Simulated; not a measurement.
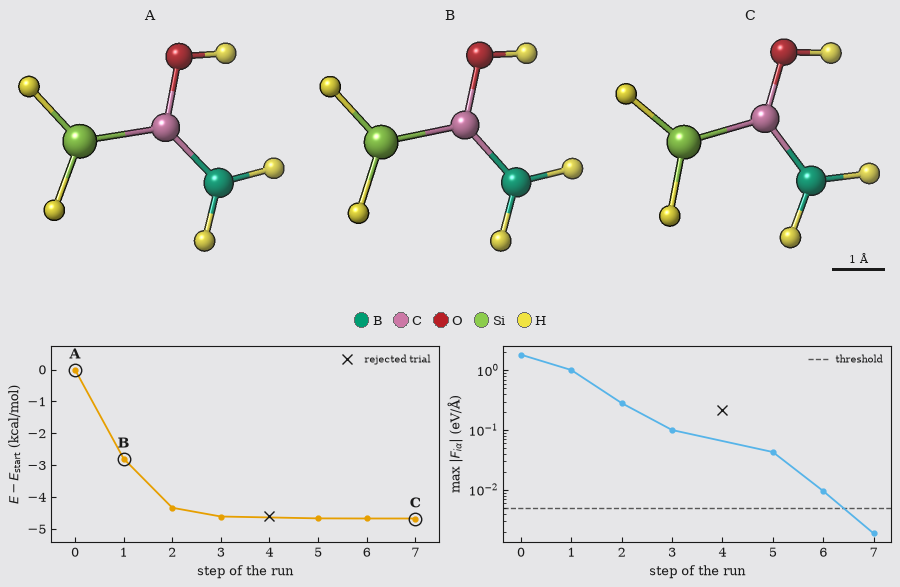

Frames of a relaxation of CH₅BOSi, marked on the history of the run. Style: ball-and-stick. Shown from a free direction.

Computed with RKS PBE0-D4/def2-TZVP. (force threshold 0.005 eV/Å; at most 200 steps)

> Describe the path.

The energy falls by 4.67 kcal/mol in 6 accepted moves (7 points after the start). Largest force component: 1.8 eV/Å at the start, 0.0019 eV/Å at the end. The line search rejected the trial step at point 4 of the run, counted from 0. The atom that moves furthest after the best rigid fit is an H atom (0.33 Å). Largest moves by element: H 0.33 Å, C 0.17 Å, B 0.16 Å, O 0.13 Å, Si 0.09 Å. Near-neighbour distances that change, for instance: C–O 1.416 → 1.362 Å, C–Si 1.791 → 1.742 Å, B–H 1.177 → 1.204 Å, H–Si 1.458 → 1.482 Å. Bond angles that change, for instance: B–C–Si 125.7° → 111.5°, O–C–Si 111.9° → 124.0°, C–Si–H 121.8° → 118.8°. Cost: 26 s on 2 threads of AMD EPYC 7R43 64-Core, with other jobs on the host. From step 0 to 1: an H atom moves most (0.10 Å), energy −2.79 kcal/mol. From step 1 to 7: an H atom moves most (0.24 Å), energy −1.88 kcal/mol.

```
step  E − E(0), kcal/mol  largest force component, eV/Å      note
   0                0.00                         1.8220          
   1               -2.79                         1.0087          
   2               -4.33                         0.2820          
   3               -4.61                         0.1000          
   4               -4.58                         0.2172  rejected
   5               -4.67                         0.0429          
   6               -4.67                         0.0095          
   7               -4.67                         0.0019
```
